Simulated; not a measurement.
# Infrared lines of CdBr₂

CdBr₂, cubic, space group Fm3̄m (No. 225), with a = 7.010 Å. The modes were computed with PBE by linear response, at the computed lattice constants. Each line is drawn with a width of 4 cm⁻¹, chosen for the plot; the lines are those of transverse modes, and the longitudinal ones of polar modes lie higher.

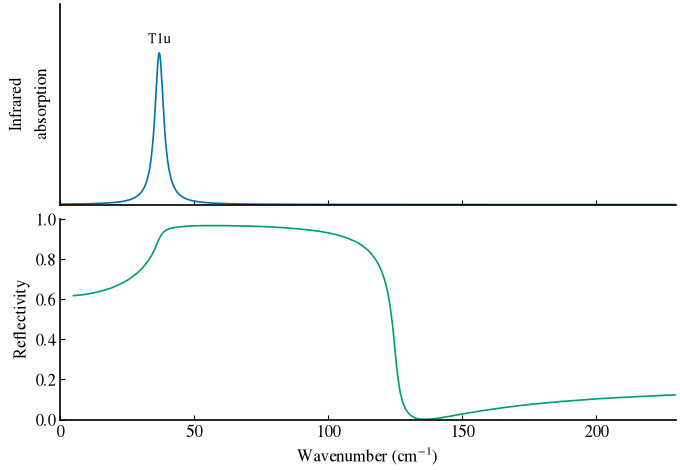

## Exercises

1. At which wavenumber is the strongest infrared line?
2. How many lines does the infrared spectrum show, counting those above 3 % of the strongest?

## Answers

1. 37.0 cm⁻¹.
2. One, although there are 6 optical modes at the zone centre.

More than 80 % of the light is reflected from about 35 to 120 cm⁻¹: the reststrahlen band. The reflectivity treats each mode as an oscillator whose damping is assumed to be 2 % of its frequency.

This is a hypothetical crystal: its structure was drawn up for calculations, not measured.

Measured cost: 2.3 min on 2 threads of Arm Neoverse V1, shared host (DFPT phonons, PBE, CdBr2, 3 atoms, k-mesh 10×10×10, cutoff 420 eV).
